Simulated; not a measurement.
```xyz
10

N    -0.3347    0.8358   -2.1939
C    -0.6802    0.7606   -0.9677
B     0.4727    0.5662    0.0587
Si    0.4965   -0.9636    1.3754
H    -1.1441    0.7988   -2.8168
H    -1.7362    0.6995   -0.6626
H     1.4040    1.3146    0.0277
H    -0.7416   -1.7906    1.3683
H     1.6549   -1.8466    1.0610
H     0.6918   -0.4260    2.7529
```

Geometry: PBE0-D4/def2-TZVP.

All numbers below come from RKS PBE0-D4/def2-TZVPP.

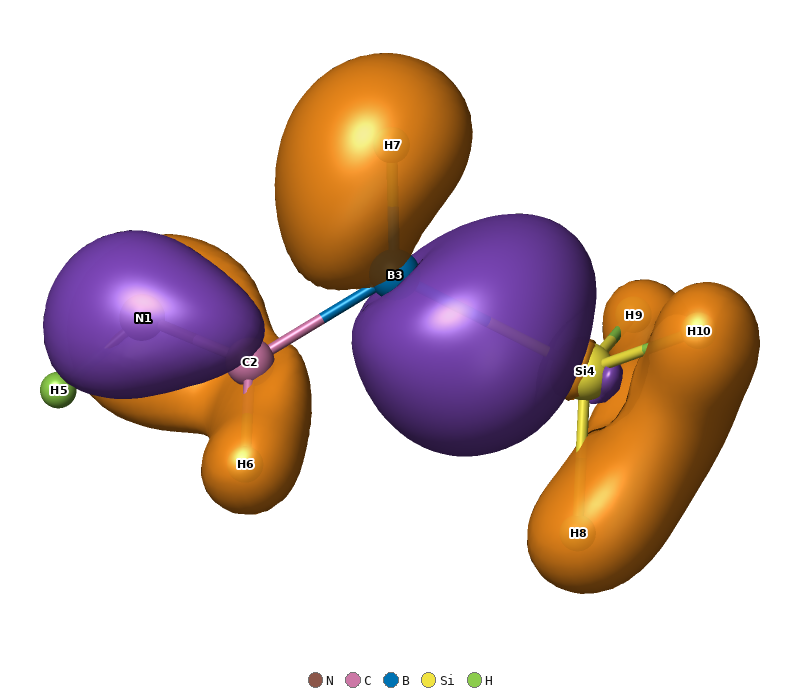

CH$_{6}$BNSi (SMILES N=CB[SiH3]). The HOMO−1 at ±0.1 Å⁻³ᐟ² (orange and purple are the two phases), seen at a tilt.

Q: Describe this orbital and give its energy.

A: Its weight (Hirshfeld) is mainly on B3 (about 25 %), Si4 (about 25 %), N1 (about 20 %), H7 (about 10 %) and C2 (about 10 %). Its energy is −8.31 eV.

Time and hardware: the PBE0-D4/def2-TZVPP single point behind this (10 atoms in its input) needed 5.5 s of wall time on 2 threads of Arm Neoverse N1. The host was shared, so the time is rough. The program was a development build.
